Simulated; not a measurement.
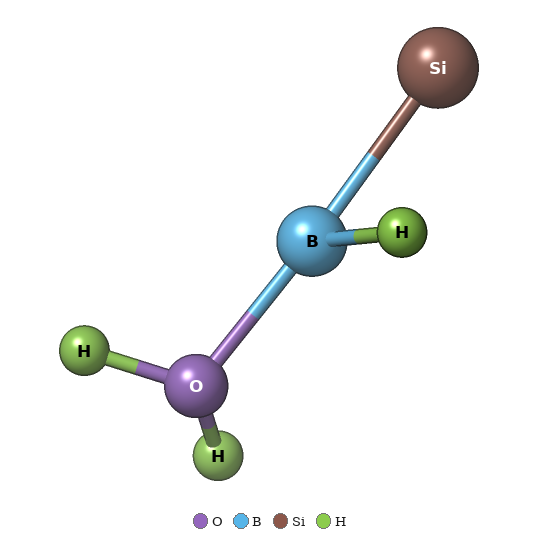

Computed geometry: PBE0-D4/def2-TZVP optimisation. No frequency run is at hand to confirm it as a minimum. Method: RKS PBE0-D4/def2-TZVPP.

### Estimate the HOMO energy (Kohn–Sham orbital).

−4.79 eV.

### Give the LUMO energy (Kohn–Sham orbital) at this level.

−1.37 eV.

The PBE0-D4/def2-TZVPP run behind this (6 atoms in its input) needed 1.3 s (wall time) on 2 threads of AMD EPYC 7B13. The host was shared, and the program was a development build.
